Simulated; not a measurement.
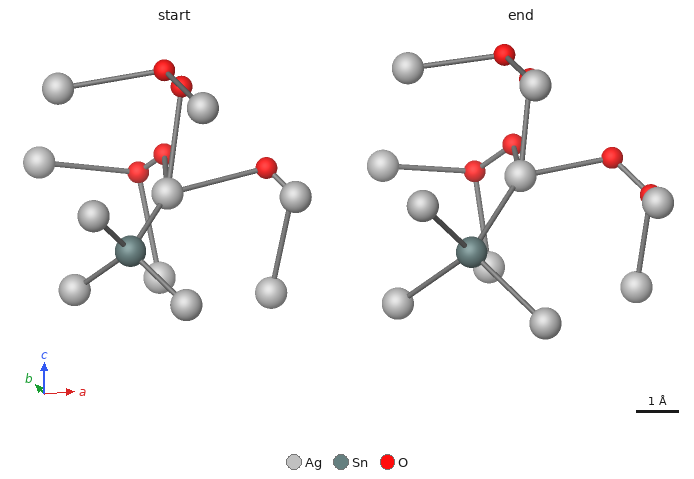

The structure of crystalline Ag$_{4}$SnO$_{4}$ (a generated structure, set up in Fd-3m) (coarse preliminary run) before (left) and after (right) a relaxation, at one scale.

The picture is a ball-and-stick view of the atoms within 4.2 Å of the atom that moves most (axes of the conventional cell (4 times the calculation's cell) (origin shifted)), seen slightly off an axis. Lengths and directions refer to the drawn axes.

All numbers below come from an electronic-structure code, DFT PBE, scalar-relativistic, plane waves, PAW.

The input:
```yaml
crystal:
  lattice:
    - [0.0, 5.2921314, 5.2921314]
    - [5.2921314, 0.0, 5.2921314]
    - [5.2921314, 5.2921314, 0.0]
  atoms:
    - { symbol: Ag, position: [0.8911712, 0.8911712, 0.8911712] }
    - { symbol: Ag, position: [0.8911712, 0.8911712, 0.3264864] }
    - { symbol: Ag, position: [0.8911712, 0.3264864, 0.8911712] }
    - { symbol: Ag, position: [0.3264864, 0.8911712, 0.8911712] }
    - { symbol: Ag, position: [0.3588288, 0.3588288, 0.9235136] }
    - { symbol: Ag, position: [0.3588288, 0.3588288, 0.3588288] }
    - { symbol: Ag, position: [0.3588288, 0.9235136, 0.3588288] }
    - { symbol: Ag, position: [0.9235136, 0.3588288, 0.3588288] }
    - { symbol: Sn, position: [0.0, 0.0, 0.0] }
    - { symbol: Sn, position: [0.25, 0.25, 0.25] }
    - { symbol: O, position: [0.59964109, 0.59964109, 0.59964109] }
    - { symbol: O, position: [0.59964109, 0.59964109, 0.20107674] }
    - { symbol: O, position: [0.59964109, 0.20107674, 0.59964109] }
    - { symbol: O, position: [0.20107674, 0.59964109, 0.59964109] }
    - { symbol: O, position: [0.65035891, 0.65035891, 0.04892326] }
    - { symbol: O, position: [0.65035891, 0.65035891, 0.65035891] }
    - { symbol: O, position: [0.65035891, 0.04892326, 0.65035891] }
    - { symbol: O, position: [0.04892326, 0.65035891, 0.65035891] }
basis:
  ecutwfc: 420
kpoints:
  mp_grid: { grid: [4, 4, 4] }
hamiltonian:
  xc: pbe
scf:
  occupations: { method: gaussian, width: 0.1 }
  lower_state_search: "off"
output:
  forces: true
  stress: true
  eigenvalues: true
relax:
  adjacent_minimum: "off"
  f_tol: 0.04
  max_steps: 70
  cell: { stress_tol: 0.4 }
```

Launched with:
```bash
dft run input.yaml --threads 1 --pin off --max-ram 2560MiB --backend cpu --events-out ev --progress --plain --runs-dir out
```

Question: Describe what moved and what it gained.

Answer: The largest moves relative to the cell, 0.50 Å, are those of 8 atoms (Ag1, Ag2, Ag3, Ag4 and others). Ag6 goes along [1 1 1]. By element the largest moves are Ag 0.50 Å, O 0.19 Å. Sn stays in place. The volume changes by +23.5 %, with a = b = c 10.584 → 11.354 Å (+7.3 %). Some distances before and after: Ag5–Sn10 1.995 → 2.638 Å, O12–O15 0.930 → 1.380 Å, Ag2–O17 2.624 → 2.374 Å. Among the angles between lasting bonds that change: O12–Ag6–O13 69.3° → 74.9°, Sn10–Ag6–O12 139.0° → 135.4°. The space group stays Fd-3m (No. 227). Over 6 accepted moves (8 points after the start) the energy falls by 3314 meV per atom. Largest force component: 38 eV/Å at the start, 0.025 eV/Å at the end. Pressure: 98.10 GPa at the start and 0.20 GPa at the end. The SCF was repeated twice at an unchanged geometry on a basis and grid sized afresh for the cell, which shifted the energy by 19.2 meV per atom at most.

The PBE cell relaxation behind this (18 atoms in its input) needed 2.1 min of wall time on one thread of AMD EPYC 9R14 (Zen 4), with a peak memory of 0.9 GiB. The host was shared with other jobs. The program was a development build.
